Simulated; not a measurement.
# Be3GaSb3: one candidate of a structure search, part 3 of 4

The task: take a trial cell of Be3GaSb3 to zero force and stress.

DFT PBE, scalar-relativistic, plane waves, PAW. Earlier steps stand in the parts before.

## Step 4: Final relaxation

The end of the coarse run is made exact in the group found at a tolerance of 0.06 Å and reduced to its primitive cell.

File input.yaml:

```yaml
crystal:
  lattice:
    - [7.847856807, 0.0, 0.0]
    - [-3.9239284035, 6.7964433601, 0.0]
    - [0.0, 0.0, 4.9521999996]
  atoms:
    - { symbol: Be, position: [0.5, 0.0, 0.0] }
    - { symbol: Be, position: [0.0, 0.5, 0.0] }
    - { symbol: Be, position: [0.5, 0.5, 0.0] }
    - { symbol: Ga, position: [0.0, 0.0, 0.0] }
    - { symbol: Sb, position: [0.3333333333, 0.6666666667, 0.0] }
    - { symbol: Sb, position: [0.6666666667, 0.3333333333, 0.0] }
    - { symbol: Sb, position: [0.0, 0.0, 0.5] }
basis:
  ecutwfc: 420
kpoints:
  mp_grid: { grid: [6, 6, 8] }
hamiltonian:
  xc: pbe
scf:
  occupations: { method: gaussian, width: 0.1 }
output:
  forces: true
  stress: true
  eigenvalues: true
  write_density: true
  write_potential: true
  elf: true
  volumetric_format: npy
relax:
  adjacent_minimum: "off"
  f_tol: 0.01
  max_steps: 80
  cell: { stress_tol: 0.05 }
```

Run with:

```sh
> dft run input.yaml --threads 1 --pin off --max-ram 2048MiB --backend cpu --events-out ev --progress --plain --runs-dir out
```

Log:

```text
Warning: RAYON_NUM_THREADS=1 ignored (pool sized by the plan → 1); use --threads N
Engine: dft, x86_64-unknown-linux-gnu
Pseudopotentials: kind: paw
Pseudopotential: Be, paw, valence charge 2, recommended cutoff 420 eV (normal), Be.paw
Pseudopotential: Ga, paw, valence charge 13, recommended cutoff 420 eV (normal), Ga.paw
Pseudopotential: Sb, paw, valence charge 15, recommended cutoff 420 eV (normal), Sb.paw
Functional definition: PBE
  parameter kappa = 0.804
  parameter beta = 0.06672455060314922
  exchange = pbe_x(kappa = kappa, mu = beta*pi^2/3)
  correlation = pbe_c(beta = beta)
Crystal: 7 atoms, lattice volume = 264.138 Å³
Basis set: ecut = 420 eV, 5195 PW (Γ), exchange–correlation on 108×108×72 points (8 copies of the dense FFT grid, shifted against one another)
Bands: 39, of which v1, the nominal top of the filled ones, is band 32 counted from 1 (31 counted from 0)
Symmetry: 24 space group operations
Space group: P6/mmm (ITA 191), of the structure as read, at distance tolerance 6.4e-5 Å
k-points: 35 of 288
Non-local potential: Be, projectors of the file, l = 0: 2, l = 1: 2, l = 2: 1
Non-local potential: Ga, projectors of the file, l = 0: 2, l = 1: 2, l = 2: 3, l = 3: 1
Non-local potential: Sb, projectors of the file, l = 0: 2, l = 1: 2, l = 2: 2, l = 3: 2
PAW form: soft (Blöchl's): semilocal exchange-correlation on the pseudo side does not see the compensation charge
PAW one-centre angular grid: Be, 110 points (default); XC on 64 Gauss nodes
PAW one-centre angular grid: Ga, 590 points (default); XC on 64 Gauss nodes
PAW one-centre angular grid: Sb, 590 points (default); XC on 64 Gauss nodes
Initial density: superposition of atomic densities (neutral atoms: chi_scale 0, normalization atom), corrected by the library's trained network
Initial wavefunctions: pseudopotential atomic-orbital guess
Functional: x = pbe(κ = 0.804, μ = 0.2195149727645171), c = pbe(β = 0.06672455060314922)
SCF iter   1: F=—  HF=-23508.338397 eV  |F-HF|=—  |Δ(HF+E_count)|=         —  Δρ=3.34e-3  dr2=6.61e-2  ethr=1.77e-3  ⟨swp⟩=7.4  Hψ=6175  notcnv=0
preconditioner: auto → LDOS  [metal: Δε(μ)=0.010 eV  Ē_g=6.171 eV  σ=0.100 eV  W_gap=0.06  n_scr=44 (ndim 8)  ℏωp=11.2 eV  f_vac=0.133  D(μ)=3.70/eV (n_scr^D=20)  β→1.0]
SCF iter   2: F=—  HF=-23508.332910 eV  |F-HF|=—  |Δ(HF+E_count)|=   5.49e-3  Δρ=1.35e-3  dr2=1.09e-2  ethr=1.03e-4  ⟨swp⟩=2.0  Hψ=2347  notcnv=0  defer=28
SCF iter   3: F=—  HF=-23508.332851 eV  |F-HF|=—  |Δ(HF+E_count)|=   5.84e-5  Δρ=7.50e-4  dr2=1.06e-3  ethr=1.71e-5  ⟨swp⟩=2.0  Hψ=1875  notcnv=0  defer=28
SCF iter   4: F=—  HF=-23508.332324 eV  |F-HF|=—  |Δ(HF+E_count)|=   5.28e-4  Δρ=4.13e-4  dr2=3.91e-4  ethr=1.66e-6  ⟨swp⟩=2.0  Hψ=1904  notcnv=0  defer=28
SCF iter   5: F=—  HF=-23508.332066 eV  |F-HF|=—  |Δ(HF+E_count)|=   2.58e-4  Δρ=1.59e-4  dr2=6.80e-5  ethr=6.10e-7  ⟨swp⟩=2.0  Hψ=1773  notcnv=0  defer=28
SCF iter   6: F=—  HF=-23508.331969 eV  |F-HF|=—  |Δ(HF+E_count)|=   9.71e-5  Δρ=3.23e-5  dr2=2.16e-6  ethr=1.06e-7  ⟨swp⟩=2.0  Hψ=1889  notcnv=0  defer=28
SCF iter   7: F=-23508.331968 eV  HF=-23508.331968 eV  |F-HF|=7.20e-10  |Δ(HF+E_count)|=   8.36e-7  Δρ=4.10e-6  dr2=5.50e-8  ethr=1.56e-10  ⟨swp⟩=13.2  Hψ=10433  notcnv=0
SCF 1 converged in 7 iterations: F = -23508.331968 eV  dr2 = 5.50e-8
relax step   1: F+E_penalty+E_count = -23508.33196781 eV  Δ(F+E_penalty+E_count) = +0.000e0 eV  max|allowed force component| = 2.247e-17 eV/Å  Δτ_max = 0.0000 Å  P = +0.655 GPa  Ω = 264.138 Å³  (7 SCF iters, dr2 threshold 1.00e-7 eV, accepted)
Crystal: 7 atoms, lattice volume = 271.178 Å³
Basis set: ecut = 420 eV, 5363 PW (Γ), exchange–correlation on 108×108×72 points (8 copies of the dense FFT grid, shifted against one another)
Initial density: handed on by an earlier stage of this run
Initial wavefunctions: those handed on with the density
iter 1 solved again at ethr=6.78e-5 eV; its pass at ethr=3.10e-3 eV (dr2=4.34e-2 eV) is discarded
SCF iter   1: F=—  HF=-23508.383322 eV  |F-HF|=—  |Δ(HF+E_count)|=         —  Δρ=1.76e-3  dr2=4.28e-2  ethr=6.78e-5  ⟨swp⟩=2.0  Hψ=7196  notcnv=0
preconditioner: auto → LDOS  [metal: Δε(μ)=0.023 eV  Ē_g=6.137 eV  σ=0.100 eV  W_gap=0.13  n_scr=44 (ndim 8)  ℏωp=11.0 eV  f_vac=0.141  D(μ)=4.10/eV (n_scr^D=26)  β→1.0]
SCF iter   2: F=—  HF=-23508.375946 eV  |F-HF|=—  |Δ(HF+E_count)|=   7.38e-3  Δρ=5.09e-4  dr2=1.00e-3  ethr=6.69e-5  ⟨swp⟩=2.0  Hψ=1691  notcnv=0
SCF iter   3: F=—  HF=-23508.376159 eV  |F-HF|=—  |Δ(HF+E_count)|=   2.13e-4  Δρ=2.59e-4  dr2=2.91e-4  ethr=1.57e-6  ⟨swp⟩=2.0  Hψ=2378  notcnv=0
SCF iter   4: F=—  HF=-23508.376030 eV  |F-HF|=—  |Δ(HF+E_count)|=   1.29e-4  Δρ=1.61e-4  dr2=5.68e-5  ethr=4.55e-7  ⟨swp⟩=2.1  Hψ=2096  notcnv=0
SCF iter   5: F=—  HF=-23508.375991 eV  |F-HF|=—  |Δ(HF+E_count)|=   3.88e-5  Δρ=2.38e-5  dr2=2.21e-6  ethr=8.88e-8  ⟨swp⟩=2.0  Hψ=1906  notcnv=0
SCF iter   6: F=-23508.375993 eV  HF=-23508.375993 eV  |F-HF|=9.97e-8  |Δ(HF+E_count)|=   2.12e-6  Δρ=1.05e-5  dr2=5.28e-7  ethr=1.09e-9  ⟨swp⟩=13.1  Hψ=10691  notcnv=0
SCF 2 converged in 6 iterations: F = -23508.375993 eV  dr2 = 5.28e-7
relax step   2: F+E_penalty+E_count = -23508.37599327 eV  Δ(F+E_penalty+E_count) = -4.403e-2 eV  max|allowed force component| = 1.090e-17 eV/Å  Δτ_max = 0.0000 Å  P = +0.012 GPa  Ω = 271.178 Å³  energy of the carried Pulay correction = -8.237e-4 eV  (6 SCF iters, dr2 threshold 7.00e-7 eV, accepted)
Crystal: 7 atoms, lattice volume = 271.334 Å³
iter 1 solved again at ethr=2.17e-7 eV; its pass at ethr=3.10e-3 eV (dr2=1.39e-4 eV) is discarded
SCF iter   1: F=—  HF=-23508.376165 eV  |F-HF|=—  |Δ(HF+E_count)|=         —  Δρ=9.17e-5  dr2=1.42e-4  ethr=2.17e-7  ⟨swp⟩=2.0  Hψ=6660  notcnv=0
preconditioner: auto → LDOS  [metal: Δε(μ)=0.006 eV  Ē_g=6.137 eV  σ=0.100 eV  W_gap=0.04  n_scr=44 (ndim 8)  ℏωp=11.0 eV  f_vac=0.138  D(μ)=4.30/eV (n_scr^D=26)  β→1.0]
SCF iter   2: F=—  HF=-23508.376148 eV  |F-HF|=—  |Δ(HF+E_count)|=   1.68e-5  Δρ=2.79e-5  dr2=3.02e-6  ethr=2.17e-7  ⟨swp⟩=2.0  Hψ=1691  notcnv=0
SCF iter   3: F=—  HF=-23508.376085 eV  |F-HF|=—  |Δ(HF+E_count)|=   6.28e-5  Δρ=1.18e-5  dr2=1.21e-6  ethr=4.72e-9  ⟨swp⟩=2.0  Hψ=2491  notcnv=0
SCF iter   4: F=—  HF=-23508.376085 eV  |F-HF|=—  |Δ(HF+E_count)|=   1.71e-7  Δρ=5.33e-6  dr2=7.30e-8  ethr=1.89e-9  ⟨swp⟩=2.0  Hψ=2440  notcnv=0
SCF iter   5: F=-23508.376085 eV  HF=-23508.376085 eV  |F-HF|=7.09e-9  |Δ(HF+E_count)|=   3.17e-8  Δρ=1.73e-6  dr2=8.39e-9  ethr=2.90e-11  ⟨swp⟩=10.5  Hψ=9277  notcnv=0
SCF 3 converged in 5 iterations: F = -23508.376085 eV  dr2 = 8.39e-9
relax step   3: F+E_penalty+E_count = -23508.37608491 eV  Δ(F+E_penalty+E_count) = -9.164e-5 eV  max|allowed force component| = 2.247e-17 eV/Å  Δτ_max = 0.0000 Å  P = +0.004 GPa  Ω = 271.334 Å³  energy of the carried Pulay correction = -8.435e-4 eV  (5 SCF iters, dr2 threshold 1.85e-8 eV, accepted)
Initial wavefunctions: pseudopotential atomic-orbital guess (no wavefunctions were taken with the density)
iter 1 solved again at ethr=1.23e-6 eV; its pass at ethr=3.10e-3 eV (dr2=7.85e-4 eV) is discarded
SCF iter   1: F=—  HF=-23508.372123 eV  |F-HF|=—  |Δ(HF+E_count)|=         —  Δρ=1.69e-4  dr2=2.75e-6  ethr=1.23e-6  ⟨swp⟩=2.9  Hψ=9249  notcnv=0
eigensolver tolerance schedule: the retry pair's looser diagonalisation over-reported the residual by 285.03 of it (diagonalisation noise at 0.13 of the residual, at the tolerance the schedule requests for it); recorded, not acted on — ethr = c·dr2/N_el stays at c = 1.0e-1
preconditioner: auto → LDOS  [metal: Δε(μ)=0.006 eV  Ē_g=6.138 eV  σ=0.100 eV  W_gap=0.04  n_scr=44 (ndim 8)  ℏωp=11.0 eV  f_vac=0.138  D(μ)=4.30/eV (n_scr^D=26)  β→1.0]
SCF iter   2: F=—  HF=-23508.376912 eV  |F-HF|=—  |Δ(HF+E_count)|=   4.79e-3  Δρ=1.10e-5  dr2=7.43e-7  ethr=4.29e-9  ⟨swp⟩=3.0  Hψ=2495  notcnv=0
SCF iter   3: F=—  HF=-23508.376910 eV  |F-HF|=—  |Δ(HF+E_count)|=   1.92e-6  Δρ=7.03e-6  dr2=1.49e-7  ethr=1.16e-9  ⟨swp⟩=2.0  Hψ=1962  notcnv=0
SCF iter   4: F=—  HF=-23508.376912 eV  |F-HF|=—  |Δ(HF+E_count)|=   1.68e-6  Δρ=4.83e-6  dr2=6.03e-8  ethr=2.33e-10  ⟨swp⟩=2.0  Hψ=1959  notcnv=0
SCF iter   5: F=—  HF=-23508.376913 eV  |F-HF|=—  |Δ(HF+E_count)|=   6.00e-7  Δρ=1.79e-6  dr2=1.54e-8  ethr=9.41e-11  ⟨swp⟩=2.0  Hψ=1947  notcnv=0
SCF iter   6: F=—  HF=-23508.376913 eV  |F-HF|=—  |Δ(HF+E_count)|=   3.24e-8  Δρ=4.69e-7  dr2=5.53e-10  ethr=2.41e-11  ⟨swp⟩=2.0  Hψ=1961  notcnv=0
SCF iter   7: F=-23508.376913 eV  HF=-23508.376913 eV  |F-HF|=6.55e-11  |Δ(HF+E_count)|=   1.39e-9  Δρ=8.75e-8  dr2=2.28e-11  ethr=1.00e-12  ⟨swp⟩=5.8  Hψ=7940  notcnv=0
SCF 4 converged in 7 iterations: F = -23508.376913 eV  dr2 = 2.28e-11
relax step   4: F+E_penalty+E_count = -23508.37691265 eV  Δ(F+E_penalty+E_count) = -8.277e-4 eV  max|allowed force component| = 4.626e-18 eV/Å  Δτ_max = 0.0000 Å  P = +0.004 GPa  Ω = 271.334 Å³  stress off target by 1.11e-2 GPa  SCF on the basis re-selected at this cell (its energy is not comparable with the rows above)  (7 SCF iters)
basis re-selected at this cell: Δ(F+E_penalty+E_count) = -8.277e-4 eV, ΔP = -0.001 GPa vs the last step (what re-selecting the basis moved, of the pressure what is left beyond the Pulay correction that the steps carried, after the strain that the cell walked since its last selection, with what the two solves' SCF thresholds leave and, on support functions, any second-order correction that the steps lacked; it is no measure of the basis error at this ecutwfc). This SCF's stress stands 1.11e-2 GPa from its target on what of the cell is left free (relax.cell.stress_tol is 5.00e-2 GPa) and its largest allowed force component is 4.63e-18 eV/Å (relax.f_tol is 1.00e-2 eV/Å): within both
SCF converged after 7 iterations
Free energy (F): -23508.376913 eV
Harris-Foulkes:  -23508.376913 eV  (|F-HF|=6.55e-11)
Internal energy: -23508.355408 eV  (E = F + TS)
E sigma→0 (E₀):  -23508.366160 eV
Entropy (-TS):   -0.021505 eV (-3.072 meV/atom)
Fermi energy:    2.129749 eV
--- Per-component energies (eV) ---
  E_band       = -949.094964
  E_kinetic    = 781.648877
  E_local      = -9720.846088  (includes V_loc(G=0)·N_el)
  E_nonlocal   = 1527.352515
  E_hartree    = 4378.691777
  E_xc         = -532.998530
  E_vxc        = -394.492284  (∫ρ·V_xc dr)
  E_paw        = -15893.835866  (= ΣΔE_a)
  E_vpaw       = -1900.141782  (= ΣTr[D̂ρ^β])
  E_aug_tail   = -0.000117  (compensation charges beyond the density's cutoff)
  E_ewald      = -4048.367975
  E_smearing   = -0.021505  (= −TS)
  E_closure    = 0.000000  (closes the sum)
  Σ components = -23508.376913   (vs F -23508.376913, Δ=0.00e0)
--- Forces (eV/Å), atoms counted from 1 ---
  atom   1  Be    -0.00000000     0.00000000     0.00000000
  atom   2  Be     0.00000000     0.00000000     0.00000000
  atom   3  Be     0.00000000     0.00000000     0.00000000
  atom   4  Ga     0.00000000     0.00000000     0.00000000
  atom   5  Sb     0.00000000     0.00000000     0.00000000
  atom   6  Sb     0.00000000    -0.00000000    -0.00000000
  atom   7  Sb     0.00000000    -0.00000000     0.00000000
  max |Σ_I F_I| component: 6.94e-18 eV/Å
--- Stress (GPa, compression-positive) ---
        0.000106      -0.000000       0.000000
       -0.000000       0.000106       0.000000
       -0.000000       0.000000       0.011078
  P = ⅓ Tr σ = 0.0038 GPa (0.038 kbar)
--- Band table (eV; the first three rows and the last of 35) ---
  k-point 0: bands = ["-26.2230", "-26.1308", "-26.1308", "-26.0287", "-26.0287", "-25.9088", "-25.9088", "-25.9056", "-25.9056", "-25.8877", "-25.8862", "-25.8611", "-25.8611", "-25.8603", "-25.8603", "-12.8184", "-12.7006", "-12.7006", "-12.6992", "-12.6992", "-7.2583", "-6.7993", "-6.7344", "-1.5528", "-1.5528", "-0.6381", "-0.5479", "-0.5479", "-0.3446", "1.2745", "1.2745", "1.3234", "2.7091", "4.4019", "4.5728", "4.5728", "4.9475", "4.9475", "5.6452"]
  k-point 1: bands = ["-26.2219", "-26.1307", "-26.1307", "-26.0287", "-26.0287", "-25.9088", "-25.9088", "-25.9056", "-25.9056", "-25.8877", "-25.8861", "-25.8611", "-25.8611", "-25.8603", "-25.8603", "-12.8170", "-12.7016", "-12.7016", "-12.6993", "-12.6993", "-7.2243", "-6.7648", "-6.7267", "-1.8909", "-1.5368", "-1.5368", "-0.5211", "-0.5211", "1.0011", "1.2939", "1.3360", "1.3360", "2.5655", "4.3881", "4.3881", "4.5010", "4.7660", "4.7660", "5.6587"]
  k-point 2: bands = ["-26.2193", "-26.1305", "-26.1305", "-26.0287", "-26.0287", "-25.9088", "-25.9088", "-25.9055", "-25.9055", "-25.8876", "-25.8860", "-25.8611", "-25.8611", "-25.8603", "-25.8603", "-12.8138", "-12.7042", "-12.7042", "-12.6993", "-12.6993", "-7.1452", "-6.7079", "-6.6558", "-3.0230", "-1.4973", "-1.4973", "-0.4558", "-0.4558", "0.8014", "1.5229", "1.5229", "2.2603", "2.9626", "3.8695", "3.8695", "4.4010", "4.4010", "4.7082", "5.6920"]
  k-point 34: bands = ["-26.2156", "-26.1303", "-26.1303", "-26.0287", "-26.0287", "-25.9079", "-25.9072", "-25.9072", "-25.9064", "-25.8866", "-25.8866", "-25.8612", "-25.8607", "-25.8607", "-25.8603", "-12.8093", "-12.7078", "-12.7078", "-12.6993", "-12.6993", "-6.8664", "-6.8664", "-6.3874", "-4.2363", "-1.4928", "-0.9339", "-0.9339", "0.1039", "0.7767", "0.7767", "2.3244", "2.3244", "3.3921", "3.3921", "3.8008", "3.9698", "4.5293", "4.5293", "6.0221"]
--- Relaxed structure (3 steps of the walk, 3 accepted, 1 SCFs on fresh bases) ---
  F+E_penalty+E_count = -23508.37691265 eV   max|allowed force component| = 4.626e-18 eV/Å   (the final SCF, on the basis selected at the relaxed cell)
  cell:  # Å, volume = 271.3339 Å³
    - [7.843610133442739, 1.177835331115739e-34, 7.852235540771594e-35]
    - [-3.9218050667213693, 6.792765632942462, 3.4979180553217284e-18]
    - [4.954963093523052e-35, 2.548743346237323e-18, 5.092621995117261]
  atoms:
    - { symbol: Be, position: [0.49999999999999994, 3.3734905476800027e-37, 1.3363823550460978e-51] }
    - { symbol: Be, position: [2.7755575615628914e-17, 0.5, 4.81482486096809e-35] }
    - { symbol: Be, position: [0.5, 0.5, 4.81482486096809e-35] }
    - { symbol: Ga, position: [1.0090043559550525e-35, -1.265058955379999e-35, 6.168143936739413e-52] }
    - { symbol: Sb, position: [0.3333333333333333, 0.6666666666666667, 9.62964972193618e-35] }
    - { symbol: Sb, position: [0.6666666666666666, 0.3333333333333333, 0.0] }
    - { symbol: Sb, position: [3.611118645726067e-35, 0.0, 0.5000000000000001] }
```

Run time: 79 s. Hardware: 1 thread of Intel Xeon Platinum 8488C (Sapphire Rapids), shared host; peak memory 0.72 GiB.

Step by step:

```
step  E - E(step 1) (eV/cell)  largest force component (eV/Å)  pressure (GPa)  volume (Å³)
   1                   0.0000                          0.0000            0.65       264.14
   2                  -0.0440                          0.0000            0.01       271.18
   3                  -0.0441                          0.0000            0.00       271.33
   4                  -0.0449                          0.0000            0.00       271.33
```

Step 1 is the start. Step 4 repeats the geometry before it on a plane-wave basis chosen anew for that cell, so its energy need not be comparable with the rows above.

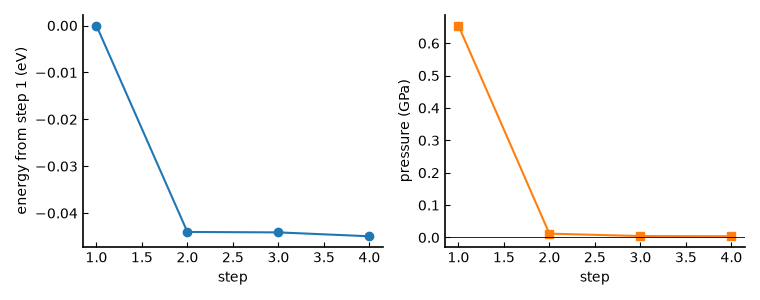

Energy and pressure along the relaxation.

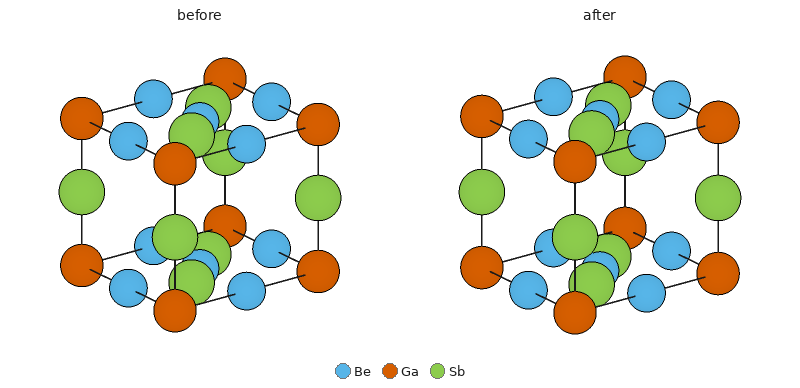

Before and after, at one scale.

|  | before | after | change |
| --- | --- | --- | --- |
| a (Å) | 7.848 | 7.844 | -0.1 % |
| b (Å) | 7.848 | 7.844 | -0.1 % |
| c (Å) | 4.952 | 5.093 | +2.8 % |
| volume (Å³/atom) | 37.73 | 38.76 | +2.7 % |
| shortest distance (Å) | 2.265 | 2.264 | -0.1 % |
| space group (0.01 Å) | P6/mmm | P6/mmm | same |

Forces and stress were held to the start's 24 operations: a distortion of lower symmetry was not tested.

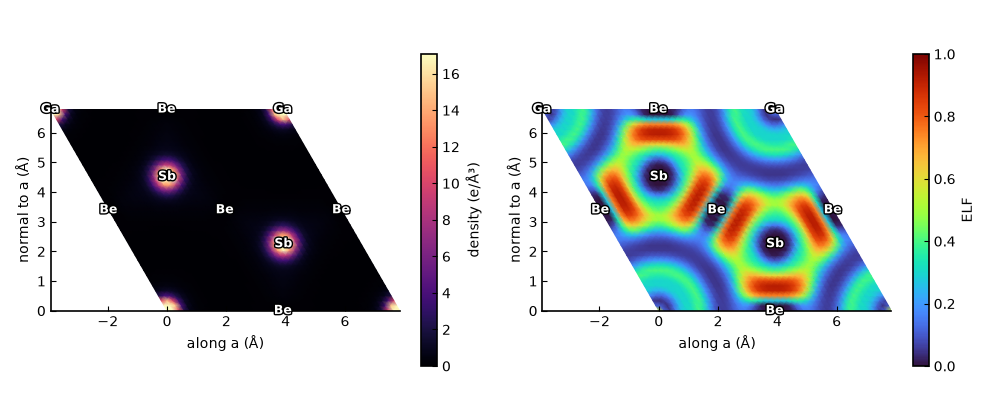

Density (left) and ELF (right) in a lattice plane of the grid's cell (edges 7.84 and 7.84 Å, at 0.000 of the third edge), which holds Be and Ga and Sb. Only atoms in the plane are labelled; the density scale stops at 17.08 e/Å³. Both are smooth fields of the valence electrons: close to the nuclei they are not physical.

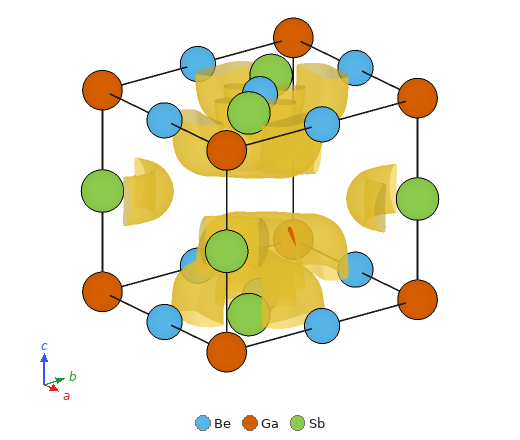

Surface of ELF = 0.65, drawn in one cell.

Outside the cores ELF peaks at 0.92 on the Be–Sb line, 0.9 Å from Be; 0.71 beside Sb, off the lines to its neighbours, 1.5 Å from Sb.

(Part 3 of 4 ends here.)
